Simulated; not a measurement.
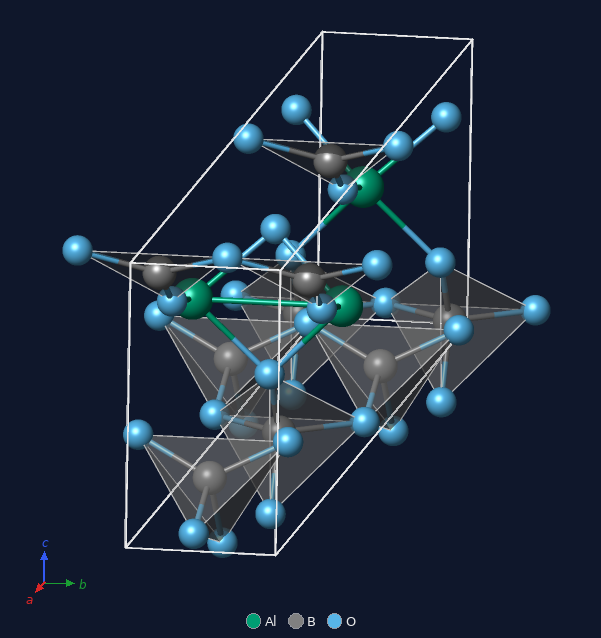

Polyhedral model, viewed slightly off an axis. The parallelepiped is the conventional unit cell. A few atoms beyond the faces are included.

AlB3O6, space group Cm (No. 8), a = 16.041 Å, b = 2.526 Å, c = 4.771 Å, α = 90.00°, β = 95.00°, γ = 90.00°. The initial geometry was a structure type filled with these elements by a generator (whether the compound takes this form wasn't checked). Earlier steps of the study, as a rule a relaxation of our own, may have changed the cell and positions, so they can lie some per cent off the listed ones. A calculation with the program used it as input.

This one geometry was computed with an electronic-structure code (DFT, plane waves, PAW) at four levels of theory: PBE0, HSE06, r2SCAN and PBE. It was relaxed beforehand with r2SCAN.

Which level gives the highest pressure at this volume, and what does that say about its equilibrium volume?

Highest: PBE (5.1 GPa), which points to the largest equilibrium volume. Lowest, with the smallest volume: PBE0 (-1.1 GPa) and HSE06 (-1.1 GPa). Levels within 0.5 GPa of each other can't be told apart.

How does the band gap change with the level of theory?

PBE: a gap of 5.15 eV, indirect, though the smallest direct gap is only 7 meV larger; r2SCAN: a gap of 5.63 eV, indirect, though the smallest direct gap is only 6 meV larger; HSE06: a gap of 6.90 eV, indirect, though the smallest direct gap is only 6 meV larger; PBE0: a gap of 7.67 eV, indirect, though the smallest direct gap is only 6 meV larger.

Collect the results in a table.

| level | cutoff (eV) | k-mesh of the run's cell | gap (eV) | pressure (GPa) |
| --- | --- | --- | --- | --- |
| PBE0 | 420 | 6×6×4 | 7.67 | -1.1 |
| HSE06 | 420 | 6×6×4 | 6.90 | -1.1 |
| r2SCAN | 500 | 10×10×6 | 5.63 | 0.0 |
| PBE | 420 | 10×10×6 | 5.15 | 5.1 |

Gaps are taken on the k-mesh, the band path or extra points of each run.

Wall times with 10 atoms in the input: PBE band structure, 12 s; r2SCAN single point, 24 s; PBE0 single point, 2.8 min; HSE06 single point, 2.8 min. They ran on 4 threads of Intel Xeon Platinum 8375C (Ice Lake). Launch command: `dft run input.yaml --threads 4 --pin off --max-ram 6451MiB --backend cpu --events-out ev --progress --plain --runs-dir out`. Each time covers all that its run computed. The hosts were shared with other jobs. The program was a development build.
